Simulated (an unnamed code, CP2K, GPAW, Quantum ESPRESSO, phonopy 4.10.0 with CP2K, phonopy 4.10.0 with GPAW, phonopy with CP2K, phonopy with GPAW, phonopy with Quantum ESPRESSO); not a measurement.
# CaAgH3 (Pm-3m): zone-centre modes from displaced atoms, part 2 of 2

Is this structure of CaAgH3 (Pm-3m) stable at the zone centre, and do the programs agree?

Quantum ESPRESSO 7.5; DFT LDA, scalar-relativistic, plane waves, JTH PAW pseudopotentials (first level; the others are named where they enter).

So far, highest optical zone-centre mode (no LO-TO term) (cm⁻¹): step 5 (from forces to phonons, Quantum ESPRESSO LDA (own cell)) 1705.

The structure was built from a prototype and need not be the compound's stable phase.

## 7. Forces on displaced atoms, GPAW LDA (own cell)

Level of this step: DFT LDA, scalar-relativistic, plane waves, GPAW PAW setups (GPAW).

forces.py reads:

```python
import os
import numpy as np
from ase.io import read, write
from gpaw import GPAW, PW, FermiDirac
from glob import glob
from ase.parallel import parprint, world

def calculator(label):
    return GPAW(mode=PW(650), xc='LDA', kpts={'size': (8, 8, 8), 'gamma': True}, occupations=FermiDirac(0.01),
                convergence={'forces': 1e-4, 'density': 1e-7}, maxiter=200, txt=label + '.txt')

forces = []
for name in sorted(glob('POSCAR-*')):
    atoms = read(name, format='vasp')
    atoms.calc = calculator(name.replace('POSCAR', 'disp'))
    forces.append(atoms.get_forces())
    parprint(name, 'energy', round(atoms.get_potential_energy(), 6), 'eV  largest force', round(float(abs(forces[-1]).max()), 5), 'eV/A', flush=True)
if world.rank == 0:
    np.save('forces.npy', np.array(forces))
```

POSCAR reads:

```
Ag Ca H 
 1.0000000000000000
     4.0176550000000022    0.0000000000000000    0.0000000000000000
     0.0000000000000000    4.0176550000000022    0.0000000000000000
     0.0000000000000000    0.0000000000000000    4.0176550000000022
 Ag  Ca  H  
   1   1   3
Direct
  0.0000000000000000  0.0000000000000000  0.0000000000000000
  0.5000000000000000  0.5000000000000000  0.5000000000000000
  0.5000000000000000  0.5000000000000000  0.0000000000000000
  0.5000000000000000  0.0000000000000000  0.5000000000000000
  0.0000000000000000  0.5000000000000000  0.5000000000000000
```

displace.py reads:

```python
import phonopy
from phonopy.interface.calculator import read_crystal_structure, write_supercells_with_displacements

cell, info = read_crystal_structure('POSCAR', interface_mode='vasp')
ph = phonopy.Phonopy(cell, supercell_matrix=[1, 1, 1], primitive_matrix='P')
ph.generate_displacements(distance=0.02)
write_supercells_with_displacements('vasp', ph.supercell, ph.supercells_with_displacements)
ph.save('phonopy_disp.yaml')
print(len(ph.supercells_with_displacements), 'displaced supercells of', len(ph.supercell), 'atoms')
```

The run is started by

```bash
> python displace.py
> mpirun -n 4 gpaw python forces.py
```

The program printed:

```text
POSCAR-001 energy -15.19804 eV  largest force 0.02647 eV/A
POSCAR-002 energy -15.1956 eV  largest force 0.21769 eV/A
POSCAR-003 energy -15.19687 eV  largest force 0.14825 eV/A
```

Numbers from this step:

```yaml
net_force_left_over_by_displaced_cell: 0, 0, 0 eV/Å
```

The largest force components lie between 0.026 and 0.22 eV/Å. The forces are taken at 650 eV, well under the cutoff of the relaxation, so they carry a larger basis error.

## 8. From forces to phonons, GPAW LDA (own cell)

phonons.py reads:

```python
import numpy as np
import phonopy

ph = phonopy.load('phonopy_disp.yaml', produce_fc=False, is_nac=False)
f = np.load('forces.npy')
ph.forces = f - f.mean(axis=1, keepdims=True)
ph.produce_force_constants()
ph.symmetrize_force_constants()
ph.run_qpoints([[0, 0, 0]])
print('THz', np.round(ph.qpoints.frequencies[0], 3))
ph.set_irreps([0, 0, 0], degeneracy_tolerance=0.05)
ph.show_irreps()
```

The run is started by

```bash
> python phonons.py
```

The program printed:

```text
THz [-18.926 -18.926 -18.926 -18.304 -18.304 -18.304  -0.      0.      0.
   3.205   3.205   3.205  51.007  51.007  51.007]

-------------------------------
  Irreducible representations
-------------------------------
q-point: [0. 0. 0.]
Point group: m-3m
Point group at q-point: m-3m

Original rotation matrices:

     1         2         3         4         5         6
 --------  --------  --------  --------  --------  --------
  1  0  0  -1  0  0   0 -1  0   0  1  0  -1  0  0   1  0  0
  0  1  0   0 -1  0   1  0  0  -1  0  0   0 -1  0   0  1  0
  0  0  1   0  0 -1   0  0  1   0  0 -1   0  0  1   0  0 -1

     7         8         9        10        11        12
 --------  --------  --------  --------  --------  --------
  0  1  0   0 -1  0   1  0  0  -1  0  0   0 -1  0   0  1  0
 -1  0  0   1  0  0   0 -1  0   0  1  0  -1  0  0   1  0  0
  0  0  1   0  0 -1   0  0 -1   0  0  1   0  0 -1   0  0  1

    13        14        15        16        17        18
 --------  --------  --------  --------  --------  --------
 -1  0  0   1  0  0   0  1  0   0 -1  0   0  0  1   0  0 -1
  0  1  0   0 -1  0   1  0  0  -1  0  0   1  0  0  -1  0  0
  0  0 -1   0  0  1   0  0 -1   0  0  1   0  1  0   0 -1  0

    19        20        21        22        23        24
 --------  --------  --------  --------  --------  --------
  0  0  1   0  0 -1   0  0  1   0  0 -1   0  0  1   0  0 -1
  0 -1  0   0  1  0  -1  0  0   1  0  0   0  1  0   0 -1  0
  1  0  0  -1  0  0   0 -1  0   0  1  0  -1  0  0   1  0  0

    25        26        27        28        29        30
 --------  --------  --------  --------  --------  --------
  0  0 -1   0  0  1   0  0 -1   0  0  1   0  0 -1   0  0  1
  1  0  0  -1  0  0   0 -1  0   0  1  0  -1  0  0   1  0  0
  0 -1  0   0  1  0  -1  0  0   1  0  0   0  1  0   0 -1  0

    31        32        33        34        35        36
 --------  --------  --------  --------  --------  --------
  0  0 -1   0  0  1   0  1  0   0 -1  0   1  0  0  -1  0  0
[...]
37        38        39        40        41        42
 --------  --------  --------  --------  --------  --------
[...]
43        44        45        46        47        48
 --------  --------  --------  --------  --------  --------
[...]
Transformation matrix:

 1.000  0.000  0.000
 0.000  1.000  0.000
 0.000  0.000  1.000

Rotation matrices after transformation matrix:

     E         i        C4        S4       C4^2       sgh
 --------  --------  --------  --------  --------  --------
[...]
C4        S4       C4^2       sgh       C2        sgd
 --------  --------  --------  --------  --------  --------
[...]
C4^2       sgh       C2        sgd       C3        S6
 --------  --------  --------  --------  --------  --------
[...]
C2        sgd       C3        S6        C4        S4
 --------  --------  --------  --------  --------  --------
[...]
C3        S6        C2        sgd       C3        S6
 --------  --------  --------  --------  --------  --------
[...]
C4        S4        C3        S6        C4        S4
 --------  --------  --------  --------  --------  --------
[...]
0  1  0   0 -1  0   0  0  1   0  0 -1   0  0  1   0  0 -1
  1  0  0  -1  0  0   1  0  0  -1  0  0   0 -1  0   0  1  0

    C3        S6        C2        sgd       C3        S6
 --------  --------  --------  --------  --------  --------
  0 -1  0   0  1  0  -1  0  0   1  0  0   0 -1  0   0  1  0
  0  0  1   0  0 -1   0  0  1   0  0 -1   0  0 -1   0  0  1
 -1  0  0   1  0  0   0  1  0   0 -1  0   1  0  0  -1  0  0

    C2        sgd       C3        S6        C4        S4
 --------  --------  --------  --------  --------  --------
 -1  0  0   1  0  0   0  1  0   0 -1  0   1  0  0  -1  0  0
  0  0 -1   0  0  1   0  0 -1   0  0  1   0  0 -1   0  0  1
  0 -1  0   0  1  0  -1  0  0   1  0  0   0  1  0   0 -1  0

Character table:

  1 ( -18.926): T2u
    ( 3,   0.0) ( 3, 180.0) ( 1, 180.0) ( 1,   0.0) ( 1, 180.0) ( 1,   0.0)
    ( 1, 180.0) ( 1,   0.0) ( 1, 180.0) ( 1,   0.0) ( 1,   0.0) ( 1, 180.0)
    ( 1, 180.0) ( 1,   0.0) ( 1,   0.0) ( 1, 180.0) ( 0,   0.0) ( 0,   0.0)
    ( 1,   0.0) ( 1, 180.0) ( 0,   0.0) ( 0,   0.0) ( 1, 180.0) ( 1,   0.0)
    ( 0,   0.0) ( 0,   0.0) ( 1,   0.0) ( 1, 180.0) ( 0,   0.0) ( 0,   0.0)
    ( 1, 180.0) ( 1,   0.0) ( 0,   0.0) ( 0,   0.0) ( 1, 180.0) ( 1,   0.0)
    ( 0,   0.0) ( 0,   0.0) ( 1,   0.0) ( 1, 180.0) ( 0,   0.0) ( 0,   0.0)
    ( 1,   0.0) ( 1, 180.0) ( 0,   0.0) ( 0,   0.0) ( 1, 180.0) ( 1,   0.0)

  4 ( -18.304): T1u
    ( 3,   0.0) ( 3, 180.0) ( 1,   0.0) ( 1, 180.0) ( 1, 180.0) ( 1,   0.0)
    ( 1,   0.0) ( 1, 180.0) ( 1, 180.0) ( 1,   0.0) ( 1, 180.0) ( 1,   0.0)
    ( 1, 180.0) ( 1,   0.0) ( 1, 180.0) ( 1,   0.0) ( 0,   0.0) ( 0,   0.0)
    ( 1, 180.0) ( 1,   0.0) ( 0,   0.0) ( 0,   0.0) ( 1,   0.0) ( 1, 180.0)
    ( 0,   0.0) ( 0,   0.0) ( 1, 180.0) ( 1,   0.0) ( 0,   0.0) ( 0,   0.0)
    ( 1,   0.0) ( 1, 180.0) ( 0,   0.0) ( 0,   0.0) ( 1,   0.0) ( 1, 180.0)
    ( 0,   0.0) ( 0,   0.0) ( 1, 180.0) ( 1,   0.0) ( 0,   0.0) ( 0,   0.0)
    ( 1, 180.0) ( 1,   0.0) ( 0,   0.0) ( 0,   0.0) ( 1,   0.0) ( 1, 180.0)

  7 (  -0.000): T1u
[...]
10 (   3.205): T1u
[...]
13 (  51.007): T1u
    ( 3,   0.0) ( 3, 180.0) ( 1,   0.0) ( 1, 180.0) ( 1, 180.0) ( 1,   0.0)
    ( 1,   0.0) ( 1, 180.0) ( 1, 180.0) ( 1,   0.0) ( 1, 180.0) ( 1,   0.0)
    ( 1, 180.0) ( 1,   0.0) ( 1, 180.0) ( 1,   0.0) ( 0,   0.0) ( 0,   0.0)
    ( 1, 180.0) ( 1,   0.0) ( 0,   0.0) ( 0,   0.0) ( 1,   0.0) ( 1, 180.0)
    ( 0,   0.0) ( 0,   0.0) ( 1, 180.0) ( 1,   0.0) ( 0,   0.0) ( 0,   0.0)
    ( 1,   0.0) ( 1, 180.0) ( 0,   0.0) ( 0,   0.0) ( 1,   0.0) ( 1, 180.0)
    ( 0,   0.0) ( 0,   0.0) ( 1, 180.0) ( 1,   0.0) ( 0,   0.0) ( 0,   0.0)
    ( 1, 180.0) ( 1,   0.0) ( 0,   0.0) ( 0,   0.0) ( 1,   0.0) ( 1, 180.0)
```

Worked out from the results:

```yaml
highest_optical_zone_centre_mode_no_lo_to_term: 1701 cm⁻¹
lowest_optical_zone_centre_mode: -631.3 cm⁻¹
```

No LO-TO term; unit eigenvectors of the mass-weighted matrix. The modes at Γ (shares of kinetic energy by element, %) (negative means imaginary):

| mode | frequency (cm⁻¹) | symmetry | Ag % | Ca % | H % |
| --- | --- | --- | --- | --- | --- |
| 1 | -631.3 | T2u | 0 | 0 | 100 |
| 2 | -631.3 | T2u | 0 | 0 | 100 |
| 3 | -631.3 | T2u | 0 | 0 | 100 |
| 4 | -610.6 | T1u | 2 | 0 | 98 |
| 5 | -610.6 | T1u | 2 | 0 | 98 |
| 6 | -610.6 | T1u | 2 | 0 | 98 |
| 7 | 0.0 | T1u | 71 | 27 | 2 |
| 8 | 0.0 | T1u | 71 | 27 | 2 |
| 9 | 0.0 | T1u | 71 | 27 | 2 |
| 10 | 106.9 | T1u | 27 | 71 | 2 |
| 11 | 106.9 | T1u | 27 | 71 | 2 |
| 12 | 106.9 | T1u | 27 | 71 | 2 |
| 13 | 1701.4 | T1u | 0 | 2 | 98 |
| 14 | 1701.4 | T1u | 0 | 2 | 98 |
| 15 | 1701.4 | T1u | 0 | 2 | 98 |

The highest optical mode goes from 1705 cm⁻¹ in the first level to 1701 cm⁻¹, in a cell 0.8 % larger, which alone would push it that way.

## 9. The two compared: Quantum ESPRESSO LDA JTH PAW 40 (own cell) and GPAW LDA 650 (own cell)

Both runs label their modes, so like is set beside like.

Worked out from the results:

* root-mean-square difference: 4.57 cm⁻¹
* largest difference: 8.09 cm⁻¹

Optical modes, paired by symmetry label. Frequencies side by side, by row:

| q (reciprocal lattice) | mode | Quantum ESPRESSO LDA JTH PAW 40 (own cell) (cm⁻¹) | GPAW LDA 650 (own cell) (cm⁻¹) |
| --- | --- | --- | --- |
| 0 0 0 | 1 | -623.2 | -631.3 |
| 0 0 0 | 2 | -623.2 | -631.3 |
| 0 0 0 | 3 | -623.2 | -631.3 |
| 0 0 0 | 4 | -610.6 | -610.6 |
| 0 0 0 | 5 | -610.6 | -610.6 |
| 0 0 0 | 6 | -610.6 | -610.6 |
| 0 0 0 | 10 | 108.8 | 106.9 |
| 0 0 0 | 11 | 108.8 | 106.9 |
| 0 0 0 | 12 | 108.8 | 106.9 |
| 0 0 0 | 13 | 1705 | 1701 |
| 0 0 0 | 14 | 1705 | 1701 |
| 0 0 0 | 15 | 1705 | 1701 |

The largest difference on the solved modes is 8.1 cm⁻¹, 0.47 % of the first level's highest frequency, on a mode that goes from 623i to 631i cm⁻¹.

## 10. Forces on displaced atoms, CP2K GFN1-xTB

Extended tight binding keeps a minimal basis and fitted matrix elements, to save cost against DFT; its parameters were fitted to molecules.

This step: GFN1-xTB tight binding, periodic (CP2K 2026.2).

forces.py reads:

```python
import os
import numpy as np
from ase.io import read, write
from ase.calculators.cp2k import CP2K
from glob import glob

INP = '''&FORCE_EVAL
 &DFT
  &QS
   METHOD xTB
   EPS_DEFAULT 1E-12
   &XTB
    GFN_TYPE 1
    DO_EWALD T
    CHECK_ATOMIC_CHARGES F
   &END
  &END
  &POISSON
   &EWALD
    EWALD_TYPE SPME
    ALPHA 1.0
    GMAX 75
   &END
  &END
  &KPOINTS
   SCHEME MONKHORST-PACK 8 8 8
   GAMMA_CENTERED T
  &END
  &SCF
   EPS_SCF 1E-6
   SCF_GUESS ATOMIC
   ADDED_MOS 10
   &DIAGONALIZATION
   &END
   &MIXING
    METHOD BROYDEN_MIXING
    ALPHA 0.2
    NBUFFER 10
   &END
   &SMEAR
    METHOD FERMI_DIRAC
    ELECTRONIC_TEMPERATURE 300
   &END
  &END
 &END
&END'''

def calculator(label):
    return CP2K(command='mpirun -n 4 cp2k.psmp -s', label=label, xc=None, basis_set=None, basis_set_file=None, potential_file=None,
                pseudo_potential=None, cutoff=None, max_scf=200, poisson_solver=None, stress_tensor=False, print_level='MEDIUM', inp=INP)

forces = []
for name in sorted(glob('POSCAR-*')):
    atoms = read(name, format='vasp')
    atoms.calc = calculator(name.replace('POSCAR', 'disp'))
    forces.append(atoms.get_forces())
    print(name, 'energy', round(atoms.get_potential_energy(), 6), 'eV  largest force', round(float(abs(forces[-1]).max()), 5), 'eV/A', flush=True)
    atoms.calc.close()
np.save('forces.npy', np.array(forces))
```

POSCAR reads:

```
Ag Ca H 
 1.0000000000000000
     4.0064813999999984    0.0000000000000000    0.0000000000000000
     0.0000000000000000    4.0064813999999984    0.0000000000000000
     0.0000000000000000    0.0000000000000000    4.0064813999999984
 Ag  Ca  H  
   1   1   3
Direct
  0.0000000000000000  0.0000000000000000  0.0000000000000000
  0.5000000000000000  0.5000000000000000  0.5000000000000000
  0.5000000000000000  0.5000000000000000  0.0000000000000000
  0.5000000000000000  0.0000000000000000  0.5000000000000000
  0.0000000000000000  0.5000000000000000  0.5000000000000000
```

Edit displace.py of step 7 so:

```diff
@@ -5,3 +5,3 @@
 ph = phonopy.Phonopy(cell, supercell_matrix=[1, 1, 1], primitive_matrix='P')
-ph.generate_displacements(distance=0.02)
+ph.generate_displacements(distance=0.03)
 write_supercells_with_displacements('vasp', ph.supercell, ph.supercells_with_displacements)
```

The run is started by

```bash
> python displace.py
> python forces.py
```

The program printed:

```text
POSCAR-001 energy -162.83616 eV  largest force 0.01016 eV/A
POSCAR-002 energy -162.835284 eV  largest force 0.07633 eV/A
POSCAR-003 energy -162.835221 eV  largest force 0.07618 eV/A
```

The largest force components lie between 0.010 and 0.076 eV/Å.

## 11. Force constants by phonopy, CP2K GFN1-xTB

phonons.py is that of step 8.

The run is started by

```bash
> python phonons.py
```

The program printed:

```text
THz [-9.739 -9.739 -9.739 -0.69  -0.69  -0.69  -0.    -0.     0.     1.065
  1.065  1.065 30.558 30.558 30.558]

-------------------------------
  Irreducible representations
-------------------------------
q-point: [0. 0. 0.]
Point group: m-3m
Point group at q-point: m-3m

Original rotation matrices:

     1         2         3         4         5         6
 --------  --------  --------  --------  --------  --------
  1  0  0  -1  0  0   0 -1  0   0  1  0  -1  0  0   1  0  0
  0  1  0   0 -1  0   1  0  0  -1  0  0   0 -1  0   0  1  0
  0  0  1   0  0 -1   0  0  1   0  0 -1   0  0  1   0  0 -1

     7         8         9        10        11        12
 --------  --------  --------  --------  --------  --------
[...]
13        14        15        16        17        18
 --------  --------  --------  --------  --------  --------
[...]
37        38        39        40        41        42
[...]
43        44        45        46        47        48
[...]
Transformation matrix:

 1.000  0.000  0.000
 0.000  1.000  0.000
[...]
C2        sgd       C3        S6        C4        S4
[...]
C3        S6        C2        sgd       C3        S6
[...]
C4        S4        C3        S6        C4        S4
[...]
C3        S6        C2        sgd       C3        S6
 --------  --------  --------  --------  --------  --------
[...]
C2        sgd       C3        S6        C4        S4
 --------  --------  --------  --------  --------  --------
[...]
0  0 -1   0  0  1   0  0 -1   0  0  1   0  0 -1   0  0  1
  0 -1  0   0  1  0  -1  0  0   1  0  0   0  1  0   0 -1  0

Character table:

  1 (  -9.739): T1u
    ( 3,   0.0) ( 3, 180.0) ( 1,   0.0) ( 1, 180.0) ( 1, 180.0) ( 1,   0.0)
    ( 1,   0.0) ( 1, 180.0) ( 1, 180.0) ( 1,   0.0) ( 1, 180.0) ( 1,   0.0)
    ( 1, 180.0) ( 1,   0.0) ( 1, 180.0) ( 1,   0.0) ( 0,   0.0) ( 0,   0.0)
[...]
4 (  -0.690): T1u
[...]
7 (  -0.000): T1u
[...]
10 (   1.065): T2u
[...]
13 (  30.558): T1u
[...]
( 0,   0.0) ( 0,   0.0) ( 1, 180.0) ( 1,   0.0) ( 0,   0.0) ( 0,   0.0)
    ( 1, 180.0) ( 1,   0.0) ( 0,   0.0) ( 0,   0.0) ( 1,   0.0) ( 1, 180.0)
```

Numbers from this step:

```
highest optical zone-centre mode (no LO-TO term) : 1019 cm⁻¹
lowest optical zone-centre mode                  : -324.9 cm⁻¹
```

No LO-TO term; unit eigenvectors of the mass-weighted matrix. The modes at Γ (shares of kinetic energy by element, %) (negative means imaginary):

| mode | frequency (cm⁻¹) | symmetry | Ag % | Ca % | H % |
| --- | --- | --- | --- | --- | --- |
| 1 | -324.9 | T1u | 1 | 1 | 98 |
| 2 | -324.9 | T1u | 1 | 1 | 98 |
| 3 | -324.9 | T1u | 1 | 1 | 98 |
| 4 | -23.0 | T1u | 28 | 71 | 1 |
| 5 | -23.0 | T1u | 28 | 71 | 1 |
| 6 | -23.0 | T1u | 28 | 71 | 1 |
| 7 | 0.0 | T1u | 71 | 27 | 2 |
| 8 | 0.0 | T1u | 71 | 27 | 2 |
| 9 | 0.0 | T1u | 71 | 27 | 2 |
| 10 | 35.5 | T2u | 0 | 0 | 100 |
| 11 | 35.5 | T2u | 0 | 0 | 100 |
| 12 | 35.5 | T2u | 0 | 0 | 100 |
| 13 | 1019.3 | T1u | 0 | 1 | 99 |
| 14 | 1019.3 | T1u | 0 | 1 | 99 |
| 15 | 1019.3 | T1u | 0 | 1 | 99 |

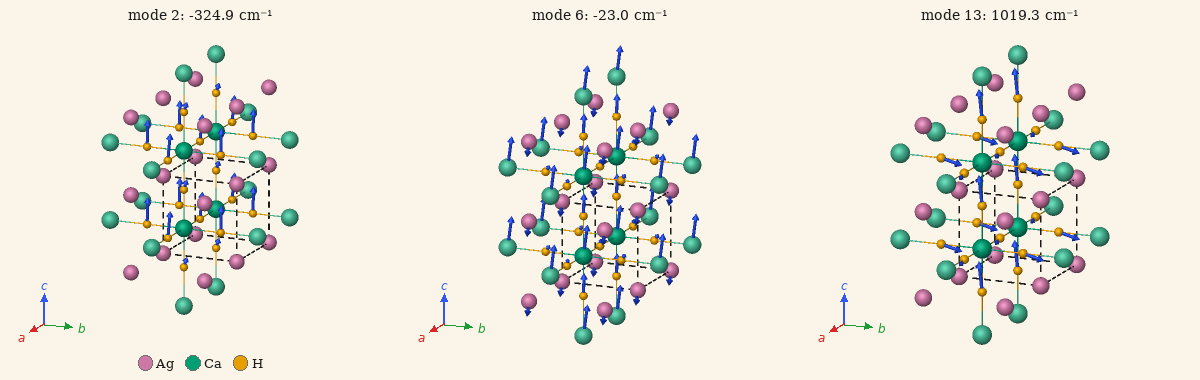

Displacement patterns of modes 2, 6 and 13 at Γ; arrows are exaggerated. 2×1×2 cells are drawn. Some periodic images of atoms are drawn too.

The highest optical mode goes from 1705 cm⁻¹ in the first level to 1019 cm⁻¹ in the same cell, which was relaxed with LDA and not with GFN1-xTB.

## 12. The two compared: Quantum ESPRESSO LDA JTH PAW 40 (own cell) and CP2K GFN1-xTB

Numbers from this step:

```
root-mean-square difference : 500.9 cm⁻¹
largest difference          : 685.9 cm⁻¹
```

Optical modes, paired by symmetry label. Frequencies side by side, by row:

| q (reciprocal lattice) | mode | Quantum ESPRESSO LDA JTH PAW 40 (own cell) (cm⁻¹) | CP2K GFN1-xTB (cm⁻¹) |
| --- | --- | --- | --- |
| 0 0 0 | 1 | -623.2 | 35.52 |
| 0 0 0 | 2 | -623.2 | 35.52 |
| 0 0 0 | 3 | -623.2 | 35.52 |
| 0 0 0 | 4 | -610.6 | -324.9 |
| 0 0 0 | 5 | -610.6 | -324.9 |
| 0 0 0 | 6 | -610.6 | -324.9 |
| 0 0 0 | 10 | 108.8 | -23.01 |
| 0 0 0 | 11 | 108.8 | -23.01 |
| 0 0 0 | 12 | 108.8 | -23.01 |
| 0 0 0 | 13 | 1705 | 1019 |
| 0 0 0 | 14 | 1705 | 1019 |
| 0 0 0 | 15 | 1705 | 1019 |

The largest difference on the solved modes is 685.9 cm⁻¹, 40 % of the first level's highest frequency, on a mode that goes from 1705 to 1019 cm⁻¹.

## 13. All levels side by side

Results are set side by side.

Optical modes at the zone centre, no LO-TO term. Levels:

| level | volume (Å³/atom) | highest (cm⁻¹) | median (cm⁻¹) | lowest optical (cm⁻¹) | imaginary modes |
| --- | --- | --- | --- | --- | --- |
| Quantum ESPRESSO LDA JTH PAW 40 (own cell) | 12.86 | 1705 | -250.9 | -623.2 | 6 |
| GPAW LDA 650 (own cell) | 12.97 | 1701 | -251.8 | -631.3 | 6 |
| CP2K GFN1-xTB | 12.86 | 1019 | 6.3 | -324.9 | 6 |

The highest mode spans 1019.3 to 1705.3 cm⁻¹ over the rows.

## 14. Summary of results

```json
{"space group after relaxation": "Pm-3m", "highest and lowest optical mode, Quantum ESPRESSO LDA JTH PAW 40 (own cell)": "1705 and -623 cm⁻¹", "highest and lowest optical mode, GPAW LDA 650 (own cell)": "1701 and -631 cm⁻¹", "highest and lowest optical mode, CP2K GFN1-xTB": "1019 and -325 cm⁻¹", "highest optical zone-centre mode (no LO-TO term) (first level)": "1705 cm⁻¹"}
```

In words: With Quantum ESPRESSO LDA the optical modes of CaAgH3 at the zone centre run from 623i to 1705 cm⁻¹, so the structure is a saddle point at this level. Without the LO-TO term the highest polar mode is the transverse one. In the first level's cell, CP2K GFN1-xTB misses Quantum ESPRESSO LDA JTH PAW 40 by 29 % of its highest frequency (root mean square). Each in its own relaxed cell, GPAW LDA 650 misses Quantum ESPRESSO LDA JTH PAW 40 by 0.27 % of its highest frequency (root mean square). GPAW LDA 650 (own cell) and CP2K GFN1-xTB stand 29 % apart by the same measure. Imaginary modes count as negative numbers here; near zero a small change of the force constants moves a frequency far, so these shares overstate differences in soft modes and another measure could rank the levels otherwise. Every level has imaginary modes at the zone centre, so this structure is a saddle point. No LO-TO term was added to the displaced-cell results, so polar modes near Γ lack their splitting. Fitted and semiempirical models are trusted only near the systems that they were fitted to. These are harmonic frequencies at zero temperature: anharmonic shifts and linewidths and thermal expansion are left out. The unnamed code's run uses PAW files made for PBE under another functional. The structure is a hypothetical one, built on a prototype.

[Host names and launcher messages were left out of these logs when they were recorded.]

[Logs are printed without paths, hosts, clocks, repeated set-up lines and the standing remarks that a program may print on its own settings, such as how far it seeks lower states.]

[Hosts, paths, dates, database ids (printed as entryN), source tags and the programs' standing remarks are cut or masked in the printed files.]
